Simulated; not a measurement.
# Cs2Cl: a trial structure relaxed, part 2 of 3

Aim: relax Cs2Cl from this start, marcasite type (Pnnm, No. 58), and see where it ends.

DFT r2SCAN, scalar-relativistic, plane waves, PAW. The steps go on from the part before.

### 3 Rough relaxation on the coarse mesh

Input file input.yaml:

```yaml
crystal:
  lattice:
    - [6.1212379469, 0.0, 0.0]
    - [0.0, 7.4709236752, 0.0]
    - [0.0, 0.0, 4.6638528064]
  atoms:
    - { symbol: Cs, position: [0.2004, 0.3787, 0.0] }
    - { symbol: Cs, position: [0.7996, 0.6213, 0.0] }
    - { symbol: Cs, position: [0.7004, 0.1213, 0.5] }
    - { symbol: Cs, position: [0.2996, 0.8787, 0.5] }
    - { symbol: Cl, position: [0.0, 0.0, 0.0] }
    - { symbol: Cl, position: [0.5, 0.5, 0.5] }
basis:
  ecutwfc: 500
kpoints:
  mp_grid: { grid: [4, 4, 4] }
hamiltonian:
  xc: r2scan
scf:
  occupations: { method: gaussian, width: 0.1 }
  lower_state_search: "off"
output:
  forces: true
  stress: true
  eigenvalues: true
relax:
  adjacent_minimum: "off"
  f_tol: 0.04
  max_steps: 70
  cell: { stress_tol: 0.4 }
```

Run with:

```
dft run input.yaml --threads 1 --pin off --max-ram 2560MiB --backend cpu --events-out ev --progress --plain --runs-dir out
```

Log:

```text
Warning: RAYON_NUM_THREADS=1 ignored (pool sized by the plan → 1); use --threads N
Engine: dft, x86_64-unknown-linux-gnu
Pseudopotentials: kind: paw
Pseudopotential: Cs, paw, valence charge 9, recommended cutoff 500 eV (meta_gga), Cs.paw
Pseudopotential: Cl, paw, valence charge 7, recommended cutoff 500 eV (meta_gga), Cl.paw
Functional definition: r2SCAN
  parameter k0 = 0.174
  parameter k1 = 0.065
  parameter a1 = 4.9479
  exchange = r2scan_x(k0 = k0, k1 = k1, a1 = a1)
  correlation = r2scan_c
Crystal: 6 atoms, lattice volume = 213.284 Å³
Basis set: ecut = 500 eV, 5413 PW (Γ), exchange–correlation on 180×240×144 points (64 copies of the dense FFT grid, shifted against one another)
Bands: 31, of which v1, the nominal top of the filled ones, is band 25 counted from 1 (24 counted from 0)
Symmetry: 8 space group operations
Space group: Pnnm (ITA 58), of the structure as read, at distance tolerance 6.0e-5 Å
k-points: 27 of 64
Non-local potential: Cs, projectors of the file, l = 0: 3, l = 1: 2, l = 2: 2, l = 3: 2
Non-local potential: Cl, projectors of the file, l = 0: 2, l = 1: 2, l = 2: 2
PAW form: soft (Blöchl's): semilocal exchange-correlation on the pseudo side does not see the compensation charge
PAW frozen core: Cs, regenerated for the run's functional (the file was generated under x = pbe(κ = 0.804, μ = 0.2195149727645171), c = pbe(β = 0.06672455060314922))
PAW frozen core: Cl, regenerated for the run's functional (the file was generated under x = pbe(κ = 0.804, μ = 0.2195149727645171), c = pbe(β = 0.06672455060314922))
PAW one-centre angular grid: Cs, 302 points (default); XC on 160 Gauss nodes
PAW one-centre angular grid: Cl, 302 points (default); XC on 160 Gauss nodes
Initial density: superposition of atomic densities (neutral atoms: chi_scale 0, normalization atom), corrected by the library's trained network
Initial wavefunctions: pseudopotential atomic-orbital guess
Functional: x = r2scan, c = r2scan; τ floored in thin density (d = 2e-4 eV/Å³)
SCF iter   1: F=-24914.939578 eV  HF=-24914.815076 eV  |F-HF|=1.25e-1  |Δ(HF+E_count)|=         —  Δρ=6.21e-3  dr2=1.15e-1  dr2_τ=1.30e-2  ethr=1.77e-3  ⟨swp⟩=10.9  Hψ=5167  notcnv=0
preconditioner: auto → Kerker (q_TF=auto, 2.142 Å⁻¹)  [metal: Δε(μ)=0.059 eV  Ē_g=10.204 eV  σ=0.100 eV  W_gap=0.32  n_scr=34 (ndim 8)  ℏωp=15.7 eV  f_vac=0.000  D(μ)=4.15/eV (n_scr^D=20)]
SCF iter   2: F=-24914.960612 eV  HF=-24914.965132 eV  |F-HF|=4.52e-3  |Δ(HF+E_count)|=   1.50e-1  Δρ=4.15e-3  dr2=5.74e-2  dr2_τ=8.00e-4  ethr=2.31e-4  ⟨swp⟩=2.8  Hψ=1933  notcnv=0  defer=14
SCF iter   3: F=-24914.972850 eV  HF=-24914.971371 eV  |F-HF|=1.48e-3  |Δ(HF+E_count)|=   6.24e-3  Δρ=1.09e-3  dr2=4.23e-3  dr2_τ=2.99e-4  ethr=1.15e-4  ⟨swp⟩=2.3  Hψ=1604  notcnv=0  defer=14
SCF iter   4: F=-24914.973182 eV  HF=-24914.972969 eV  |F-HF|=2.14e-4  |Δ(HF+E_count)|=   1.60e-3  Δρ=5.04e-4  dr2=1.27e-3  dr2_τ=2.00e-5  ethr=8.46e-6  ⟨swp⟩=2.0  Hψ=1416  notcnv=0  defer=14
SCF iter   5: F=-24914.973308 eV  HF=-24914.973306 eV  |F-HF|=1.63e-6  |Δ(HF+E_count)|=   3.37e-4  Δρ=1.21e-4  dr2=9.08e-5  dr2_τ=2.03e-6  ethr=2.54e-6  ⟨swp⟩=2.7  Hψ=1581  notcnv=0  defer=14
SCF iter   6: F=-24914.973304 eV  HF=-24914.973306 eV  |F-HF|=1.84e-6  |Δ(HF+E_count)|=   1.65e-7  Δρ=3.98e-5  dr2=1.11e-5  dr2_τ=8.58e-8  ethr=1.82e-7  ⟨swp⟩=2.6  Hψ=1430  notcnv=0  defer=14
SCF iter   7: F=-24914.973307 eV  HF=-24914.973307 eV  |F-HF|=1.90e-8  |Δ(HF+E_count)|=   6.48e-7  Δρ=1.19e-5  dr2=6.90e-7  dr2_τ=9.17e-9  ethr=2.22e-8  ⟨swp⟩=2.5  Hψ=1457  notcnv=0  defer=14
SCF iter   8: F=-24914.973307 eV  HF=-24914.973307 eV  |F-HF|=5.64e-9  |Δ(HF+E_count)|=   1.71e-7  Δρ=3.14e-6  dr2=4.58e-8  dr2_τ=1.50e-9  ethr=2.00e-10  ⟨swp⟩=9.5  Hψ=4232  notcnv=0
SCF 1 converged in 8 iterations: F = -24914.973307 eV  dr2 = 4.58e-8
relax step   1: F+E_penalty+E_count = -24914.97330714 eV  Δ(F+E_penalty+E_count) = +0.000e0 eV  max|allowed force component| = 1.253e0 eV/Å  Δτ_max = 0.0000 Å  P = +10.341 GPa  Ω = 213.284 Å³  (8 SCF iters, dr2 threshold 1.00e-7 eV, accepted)
Crystal: 6 atoms, lattice volume = 238.561 Å³
Basis set: ecut = 500 eV, 6087 PW (Γ), exchange–correlation on 180×240×144 points (64 copies of the dense FFT grid, shifted against one another)
Initial density: handed on by an earlier stage of this run
Initial wavefunctions: those handed on with the density
iter 1 solved again at ethr=6.07e-4 eV; its pass at ethr=3.10e-3 eV (dr2=3.03e-1 eV) is discarded
SCF iter   1: F=-24916.646709 eV  HF=-24916.060958 eV  |F-HF|=5.86e-1  |Δ(HF+E_count)|=         —  Δρ=6.96e-3  dr2=3.02e-1  dr2_τ=3.13e-1  ethr=6.07e-4  ⟨swp⟩=1.0  Hψ=5660  notcnv=0
preconditioner: auto → Kerker (q_TF=auto, 2.103 Å⁻¹)  [metal: Δε(μ)=0.033 eV  Ē_g=10.177 eV  σ=0.100 eV  W_gap=0.18  n_scr=38 (ndim 8)  ℏωp=14.8 eV  f_vac=0.000  D(μ)=6.49/eV (n_scr^D=42)]
SCF iter   2: F=-24916.805327 eV  HF=-24916.849383 eV  |F-HF|=4.41e-2  |Δ(HF+E_count)|=   7.88e-1  Δρ=3.19e-3  dr2=7.58e-2  dr2_τ=1.34e-3  ethr=6.03e-4  ⟨swp⟩=2.7  Hψ=1811  notcnv=0
SCF iter   3: F=-24916.827772 eV  HF=-24916.833997 eV  |F-HF|=6.23e-3  |Δ(HF+E_count)|=   1.54e-2  Δρ=1.42e-3  dr2=1.60e-2  dr2_τ=2.73e-4  ethr=1.52e-4  ⟨swp⟩=2.3  Hψ=1396  notcnv=0
SCF iter   4: F=-24916.832742 eV  HF=-24916.832453 eV  |F-HF|=2.89e-4  |Δ(HF+E_count)|=   1.54e-3  Δρ=4.12e-4  dr2=7.21e-4  dr2_τ=2.00e-5  ethr=3.19e-5  ⟨swp⟩=2.1  Hψ=1566  notcnv=0
SCF iter   5: F=-24916.832884 eV  HF=-24916.832859 eV  |F-HF|=2.49e-5  |Δ(HF+E_count)|=   4.06e-4  Δρ=1.23e-4  dr2=5.48e-5  dr2_τ=1.23e-6  ethr=1.44e-6  ⟨swp⟩=2.0  Hψ=1514  notcnv=0
SCF iter   6: F=-24916.832881 eV  HF=-24916.832879 eV  |F-HF|=1.84e-6  |Δ(HF+E_count)|=   2.01e-5  Δρ=3.90e-5  dr2=6.66e-6  dr2_τ=1.89e-7  ethr=1.10e-7  ⟨swp⟩=2.1  Hψ=1423  notcnv=0
SCF iter   7: F=-24916.832882 eV  HF=-24916.832882 eV  |F-HF|=1.00e-7  |Δ(HF+E_count)|=   2.96e-6  Δρ=1.05e-5  dr2=6.46e-7  dr2_τ=1.33e-8  ethr=1.33e-8  ⟨swp⟩=2.1  Hψ=1401  notcnv=0  defer=1
SCF iter   8: F=-24916.832882 eV  HF=-24916.832882 eV  |F-HF|=4.40e-8  |Δ(HF+E_count)|=   1.90e-7  Δρ=3.99e-6  dr2=1.33e-7  dr2_τ=1.26e-9  ethr=1.20e-9  ⟨swp⟩=9.1  Hψ=4101  notcnv=0
SCF 2 converged in 8 iterations: F = -24916.832882 eV  dr2 = 1.33e-7
relax step   2: F+E_penalty+E_count = -24916.83288214 eV  Δ(F+E_penalty+E_count) = -1.860e0 eV  max|allowed force component| = 3.626e-1 eV/Å  Δτ_max = 0.1462 Å  P = +6.002 GPa  Ω = 238.561 Å³  energy of the carried Pulay correction = -8.329e-4 eV  (8 SCF iters, dr2 threshold 6.00e-7 eV, accepted)
Crystal: 6 atoms, lattice volume = 267.600 Å³
Basis set: ecut = 500 eV, 6767 PW (Γ), exchange–correlation on 180×240×144 points (64 copies of the dense FFT grid, shifted against one another)
iter 1 solved again at ethr=1.60e-4 eV; its pass at ethr=3.10e-3 eV (dr2=8.01e-2 eV) is discarded
SCF iter   1: F=-24917.668826 eV  HF=-24917.166918 eV  |F-HF|=5.02e-1  |Δ(HF+E_count)|=         —  Δρ=3.62e-3  dr2=8.65e-2  dr2_τ=7.71e-2  ethr=1.60e-4  ⟨swp⟩=1.5  Hψ=5157  notcnv=0
preconditioner: auto → Kerker (q_TF=auto, 2.063 Å⁻¹)  [metal: Δε(μ)=0.010 eV  Ē_g=10.001 eV  σ=0.100 eV  W_gap=0.06  n_scr=42 (ndim 8)  ℏωp=14.0 eV  f_vac=0.005  D(μ)=7.89/eV (n_scr^D=54)]
SCF iter   2: F=-24917.725077 eV  HF=-24917.740159 eV  |F-HF|=1.51e-2  |Δ(HF+E_count)|=   5.73e-1  Δρ=1.59e-3  dr2=2.28e-2  dr2_τ=6.09e-4  ethr=1.60e-4  ⟨swp⟩=2.7  Hψ=1820  notcnv=0
SCF iter   3: F=-24917.731370 eV  HF=-24917.734520 eV  |F-HF|=3.15e-3  |Δ(HF+E_count)|=   5.64e-3  Δρ=7.82e-4  dr2=6.34e-3  dr2_τ=8.37e-5  ethr=4.56e-5  ⟨swp⟩=2.7  Hψ=1460  notcnv=0
SCF iter   4: F=-24917.733406 eV  HF=-24917.733352 eV  |F-HF|=5.40e-5  |Δ(HF+E_count)|=   1.17e-3  Δρ=2.69e-4  dr2=4.27e-4  dr2_τ=7.11e-6  ethr=1.27e-5  ⟨swp⟩=2.9  Hψ=1641  notcnv=0
SCF iter   5: F=-24917.733460 eV  HF=-24917.733452 eV  |F-HF|=7.98e-6  |Δ(HF+E_count)|=   1.00e-4  Δρ=7.32e-5  dr2=3.82e-5  dr2_τ=5.18e-7  ethr=8.54e-7  ⟨swp⟩=2.9  Hψ=1686  notcnv=0
SCF iter   6: F=-24917.733467 eV  HF=-24917.733467 eV  |F-HF|=9.49e-8  |Δ(HF+E_count)|=   1.51e-5  Δρ=2.60e-5  dr2=4.38e-6  dr2_τ=1.03e-7  ethr=7.64e-8  ⟨swp⟩=2.6  Hψ=1451  notcnv=0
SCF iter   7: F=-24917.733468 eV  HF=-24917.733468 eV  |F-HF|=5.39e-8  |Δ(HF+E_count)|=   6.94e-7  Δρ=8.78e-6  dr2=5.48e-7  dr2_τ=6.37e-9  ethr=1.20e-9  ⟨swp⟩=7.6  Hψ=4786  notcnv=0
SCF 3 converged in 7 iterations: F = -24917.733468 eV  dr2 = 5.48e-7
relax step   3: F+E_penalty+E_count = -24917.73346762 eV  Δ(F+E_penalty+E_count) = -9.006e-1 eV  max|allowed force component| = 2.774e-1 eV/Å  Δτ_max = 0.0229 Å  P = +3.504 GPa  Ω = 267.600 Å³  energy of the carried Pulay correction = -1.625e-3 eV  (7 SCF iters, dr2 threshold 6.00e-7 eV, accepted)
[... from here on, the SCF cycles and remarks between the steps are left out ...]
relax step   4: F+E_penalty+E_count = -24918.31021650 eV  Δ(F+E_penalty+E_count) = -5.767e-1 eV  max|allowed force component| = 2.299e-1 eV/Å  Δτ_max = 0.0502 Å  P = +2.179 GPa  Ω = 293.695 Å³  energy of the carried Pulay correction = -2.223e-3 eV  (8 SCF iters, dr2 threshold 6.00e-7 eV, accepted)
relax step   5: F+E_penalty+E_count = -24918.69648257 eV  Δ(F+E_penalty+E_count) = -3.863e-1 eV  max|allowed force component| = 1.743e-1 eV/Å  Δτ_max = 0.0674 Å  P = +1.270 GPa  Ω = 317.675 Å³  energy of the carried Pulay correction = -2.700e-3 eV  (7 SCF iters, dr2 threshold 6.00e-7 eV, accepted)
relax step   6: F+E_penalty+E_count = -24918.94935251 eV  Δ(F+E_penalty+E_count) = -2.529e-1 eV  max|allowed force component| = 1.245e-1 eV/Å  Δτ_max = 0.0801 Å  P = +0.630 GPa  Ω = 339.098 Å³  energy of the carried Pulay correction = -3.078e-3 eV  (8 SCF iters, dr2 threshold 6.00e-7 eV, accepted)
relax step   7: F+E_penalty+E_count = -24919.11026722 eV  Δ(F+E_penalty+E_count) = -1.609e-1 eV  max|allowed force component| = 8.562e-2 eV/Å  Δτ_max = 0.0906 Å  P = +0.327 GPa  Ω = 351.561 Å³  energy of the carried Pulay correction = -3.280e-3 eV  (7 SCF iters, dr2 threshold 6.00e-7 eV, accepted)
relax step   8: F+E_penalty+E_count = -24919.22376362 eV  Δ(F+E_penalty+E_count) = -1.135e-1 eV  max|allowed force component| = 5.138e-2 eV/Å  Δτ_max = 0.1447 Å  P = +0.100 GPa  Ω = 361.572 Å³  energy of the carried Pulay correction = -3.434e-3 eV  (7 SCF iters, dr2 threshold 6.00e-7 eV, accepted)
relax step   9: F+E_penalty+E_count = -24919.26262493 eV  Δ(F+E_penalty+E_count) = -3.886e-2 eV  max|allowed force component| = 1.948e-2 eV/Å  Δτ_max = 0.1774 Å  P = +0.001 GPa  Ω = 364.486 Å³  energy of the carried Pulay correction = -3.477e-3 eV  (7 SCF iters, dr2 threshold 1.65e-7 eV, accepted)
relax step  10: F+E_penalty+E_count = -24919.26470654 eV  Δ(F+E_penalty+E_count) = -2.082e-3 eV  max|allowed force component| = 7.682e-3 eV/Å  Δτ_max = 0.0450 Å  P = +0.011 GPa  Ω = 363.190 Å³  energy of the carried Pulay correction = -3.458e-3 eV  (8 SCF iters, accepted)
Basis set: ecut = 500 eV, 9183 PW (Γ), exchange–correlation on 256×256×160 points (64 copies of the dense FFT grid, shifted against one another)
Initial wavefunctions: pseudopotential atomic-orbital guess (no wavefunctions were taken with the density)
iter 1 solved again at ethr=2.79e-7 eV; its pass at ethr=3.10e-3 eV (dr2=1.39e-4 eV) is discarded
SCF iter   1: F=-24919.303500 eV  HF=-24919.301926 eV  |F-HF|=1.57e-3  |Δ(HF+E_count)|=         —  Δρ=5.36e-4  dr2=1.35e-4  dr2_τ=2.99e-4  ethr=2.79e-7  ⟨swp⟩=3.8  Hψ=7145  notcnv=0
preconditioner: auto → LDOS  [metal: Δε(μ)=0.070 eV  Ē_g=9.965 eV  σ=0.100 eV  W_gap=0.36  n_scr=46 (ndim 8)  ℏωp=12.0 eV  f_vac=0.013  D(μ)=3.13/eV (n_scr^D=8)  β→1.0]
SCF iter   2: F=-24919.303584 eV  HF=-24919.303581 eV  |F-HF|=2.83e-6  |Δ(HF+E_count)|=   1.65e-3  Δρ=4.09e-5  dr2=5.06e-6  dr2_τ=8.57e-7  ethr=2.70e-7  ⟨swp⟩=2.0  Hψ=1624  notcnv=0
SCF iter   3: F=-24919.303585 eV  HF=-24919.303586 eV  |F-HF|=1.61e-6  |Δ(HF+E_count)|=   5.73e-6  Δρ=2.15e-5  dr2=2.35e-6  dr2_τ=3.19e-7  ethr=1.01e-8  ⟨swp⟩=2.0  Hψ=1622  notcnv=0
SCF iter   4: F=-24919.303671 eV  HF=-24919.303671 eV  |F-HF|=7.03e-8  |Δ(HF+E_count)|=   8.43e-5  Δρ=2.57e-6  dr2=3.51e-8  dr2_τ=2.77e-9  ethr=4.70e-9  ⟨swp⟩=2.0  Hψ=1404  notcnv=0
SCF iter   5: F=-24919.303671 eV  HF=-24919.303671 eV  |F-HF|=4.60e-9  |Δ(HF+E_count)|=   8.44e-8  Δρ=7.35e-7  dr2=5.40e-9  dr2_τ=8.07e-11  ethr=7.68e-12  ⟨swp⟩=10.3  Hψ=4196  notcnv=0
SCF iter   6: F=-24919.303671 eV  HF=-24919.303671 eV  |F-HF|=1.13e-10  |Δ(HF+E_count)|=   5.82e-9  Δρ=2.43e-7  dr2=4.49e-10  dr2_τ=1.43e-11  ethr=7.68e-12  ⟨swp⟩=5.2  Hψ=3105  notcnv=0
SCF 11 converged in 6 iterations: F = -24919.303671 eV  dr2 = 4.49e-10
relax step  11: F+E_penalty+E_count = -24919.30367083 eV  Δ(F+E_penalty+E_count) = -3.896e-2 eV  max|allowed force component| = 7.657e-3 eV/Å  Δτ_max = 0.0000 Å  P = +0.123 GPa  Ω = 363.190 Å³  stress off target by 2.69e-1 GPa  SCF on the basis re-selected at this cell (its energy is not comparable with the rows above)  (6 SCF iters)
basis re-selected at this cell: Δ(F+E_penalty+E_count) = -3.896e-2 eV, ΔP = +0.112 GPa vs the last step (what re-selecting the basis moved, of the pressure what is left beyond the Pulay correction that the steps carried, after the strain that the cell walked since its last selection, with what the two solves' SCF thresholds leave and, on support functions, any second-order correction that the steps lacked; it is no measure of the basis error at this ecutwfc). The dense FFT grid was sized anew with the basis: this SCF ran on 64×64×40 points, the steps before it on 45×60×36, so part of this shift can come from that change (see relax.cell in the input reference). This SCF's stress stands 2.69e-1 GPa from its target on what of the cell is left free (relax.cell.stress_tol is 4.00e-1 GPa) and its largest allowed force component is 7.66e-3 eV/Å (relax.f_tol is 4.00e-2 eV/Å): within both
SCF converged after 6 iterations
Free energy (F): -24919.303671 eV
Harris-Foulkes:  -24919.303671 eV  (|F-HF|=1.13e-10)
Internal energy: -24919.288029 eV  (E = F + TS)
E sigma→0 (E₀):  -24919.295850 eV
Entropy (-TS):   -0.015642 eV (-2.607 meV/atom)
Fermi energy:    4.472374 eV
--- Per-component energies (eV) ---
  E_band       = -373.814211
  E_kinetic    = 889.905798
  E_local      = -2034.275818  (includes V_loc(G=0)·N_el)
  E_nonlocal   = 173.666509
  E_hartree    = 722.405326
  E_xc         = -857.588851
  E_vxc        = -819.775321  (∫ρ·V_xc dr)
  E_paw        = -21706.174125  (= ΣΔE_a)
  E_vpaw       = -69.630893  (= ΣTr[D̂ρ^β])
  E_aug_tail   = 0.000073  (compensation charges beyond the density's cutoff)
  E_vtau       = 41.484759  (kinetic-family band-sum trace: ∫τ·v_τ [+ j·A + Jᵃ·Aᵃ] dr)
  E_ewald      = -2107.153644
  E_core_change = -0.073297  (= ΣΔE_core)
  E_smearing   = -0.015642  (= −TS)
  E_closure    = 0.000000  (closes the sum)
  Σ components = -24919.303671   (vs F -24919.303671, Δ=0.00e0)
--- Forces (eV/Å), atoms counted from 1 ---
  atom   1  Cs     0.00765660     0.00126931     0.00000000
  atom   2  Cs    -0.00765660    -0.00126931     0.00000000
  atom   3  Cs     0.00765660    -0.00126931     0.00000000
  atom   4  Cs    -0.00765660     0.00126931     0.00000000
  atom   5  Cl    -0.00000000    -0.00000000     0.00000000
  atom   6  Cl    -0.00000000     0.00000000     0.00000000
  max |Σ_I F_I| component: 8.67e-19 eV/Å
--- Stress (GPa, compression-positive) ---
        0.269455      -0.000000      -0.000000
       -0.000000       0.051660      -0.000000
       -0.000000      -0.000000       0.049016
  P = ⅓ Tr σ = 0.1234 GPa (1.234 kbar)
--- Band table (eV; the first three rows and the last of 27) ---
  k-point 0: bands = ["-20.1929", "-20.1715", "-20.1687", "-20.1595", "-12.9915", "-12.9366", "-6.7996", "-6.7745", "-6.7564", "-6.6740", "-6.6178", "-6.5865", "-6.5770", "-6.5506", "-6.5364", "-6.5342", "-6.5310", "-6.5285", "-0.9449", "-0.9306", "-0.7767", "-0.6453", "-0.6407", "-0.6315", "3.1908", "5.1446", "5.3572", "5.3907", "5.4415", "6.1825", "6.8076"]
  k-point 1: bands = ["-20.1827", "-20.1666", "-20.1646", "-20.1591", "-12.9830", "-12.9443", "-6.7603", "-6.7444", "-6.7255", "-6.7096", "-6.7029", "-6.6969", "-6.6366", "-6.6054", "-6.5762", "-6.5610", "-6.5491", "-6.5460", "-0.8613", "-0.8490", "-0.8290", "-0.7107", "-0.6614", "-0.6494", "3.7544", "5.1468", "5.5688", "5.6046", "5.6764", "6.1666", "6.8086"]
  k-point 2: bands = ["-20.1656", "-20.1656", "-20.1611", "-20.1611", "-12.9635", "-12.9635", "-6.8104", "-6.8104", "-6.7328", "-6.7328", "-6.6541", "-6.6541", "-6.6429", "-6.6429", "-6.6309", "-6.6309", "-6.6031", "-6.6031", "-0.8182", "-0.8182", "-0.7482", "-0.7482", "-0.7140", "-0.7140", "4.9668", "4.9668", "5.3689", "5.3689", "5.7948", "5.7948", "6.8676"]
  k-point 26: bands = ["-20.1652", "-20.1652", "-20.1616", "-20.1616", "-12.9636", "-12.9636", "-6.8700", "-6.8700", "-6.7665", "-6.7665", "-6.6209", "-6.6209", "-6.6139", "-6.6139", "-6.6017", "-6.6017", "-6.5925", "-6.5925", "-0.8203", "-0.8203", "-0.7525", "-0.7525", "-0.7192", "-0.7192", "4.7595", "4.7595", "5.7280", "5.7280", "6.0120", "6.0120", "6.2489"]
--- Relaxed structure (10 steps of the walk, 10 accepted, 1 SCFs on fresh bases) ---
  F+E_penalty+E_count = -24919.30367083 eV   max|allowed force component| = 7.657e-3 eV/Å   (the final SCF, on the basis selected at the relaxed cell)
  cell:  # Å, volume = 363.1896 Å³
    - [8.46045853931063, 0.0, 0.0]
    - [0.0, 8.695829264975526, 0.0]
    - [0.0, 0.0, 4.936606718010801]
  atoms:
    - { symbol: Cs, position: [0.2873791140423893, 0.29742586489008627, 0.0] }
    - { symbol: Cs, position: [0.7126208859576106, 0.7025741351099137, 0.0] }
    - { symbol: Cs, position: [0.7873791140423892, 0.2025741351099137, 0.49999999999999994] }
    - { symbol: Cs, position: [0.21262088595761064, 0.7974258648900864, 0.49999999999999994] }
    - { symbol: Cl, position: [-7.143896055491208e-19, -5.155801419255372e-35, 0.0] }
    - { symbol: Cl, position: [0.49999999999999994, 0.5, 0.49999999999999994] }
```

It took 3.1 min on 1 thread of INTEL XEON PLATINUM 8581C at 2.30GHz (Emerald Rapids), shared host; peak memory 1.4 GiB.

Step by step:

| step | energy from step 1 (eV/cell) | largest force component (eV/Å) | pressure (GPa) | volume (Å³) |
| --- | --- | --- | --- | --- |
| 1 | 0.0000 | 1.2528 | 10.34 | 213.28 |
| 2 | -1.8596 | 0.3626 | 6.00 | 238.56 |
| 3 | -2.7602 | 0.2774 | 3.50 | 267.60 |
| 4 | -3.3369 | 0.2299 | 2.18 | 293.69 |
| 5 | -3.7232 | 0.1743 | 1.27 | 317.68 |
| 6 | -3.9760 | 0.1245 | 0.63 | 339.10 |
| 7 | -4.1370 | 0.0856 | 0.33 | 351.56 |
| 8 | -4.2505 | 0.0514 | 0.10 | 361.57 |
| 9 | -4.2893 | 0.0195 | 0.00 | 364.49 |
| 10 | -4.2914 | 0.0077 | 0.01 | 363.19 |
| 11 | -4.3304 | 0.0077 | 0.12 | 363.19 |

Step 1 is the start. Step 11 repeats the geometry before it on a plane-wave basis chosen anew for that cell, so its energy need not be comparable with the rows above.

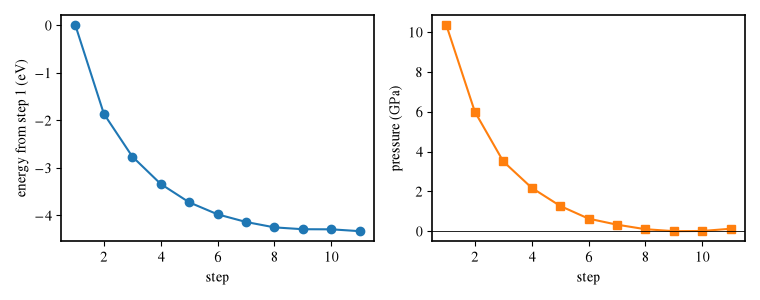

Energy and pressure along the relaxation.

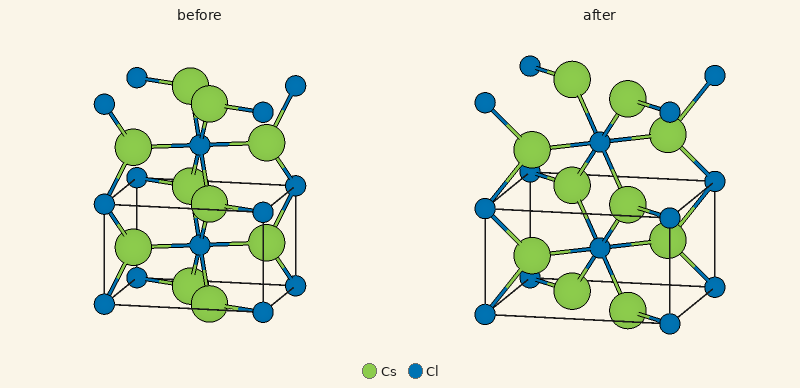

The structure before (left) and after (right) the relaxation, drawn at the same scale.

|  | before | after | change |
| --- | --- | --- | --- |
| a (Å) | 6.121 | 8.460 | +38.2 % |
| b (Å) | 7.471 | 8.696 | +16.4 % |
| c (Å) | 4.664 | 4.937 | +5.8 % |
| volume (Å³/atom) | 35.55 | 60.53 | +70.3 % |
| shortest distance (Å) | 3.050 | 3.526 | +15.6 % |
| space group (0.01 Å) | Pnnm | Pnnm | same |

The run keeps the 8 symmetry operations of the start, so it could not have lowered the symmetry.

[end of part 2 of 3]
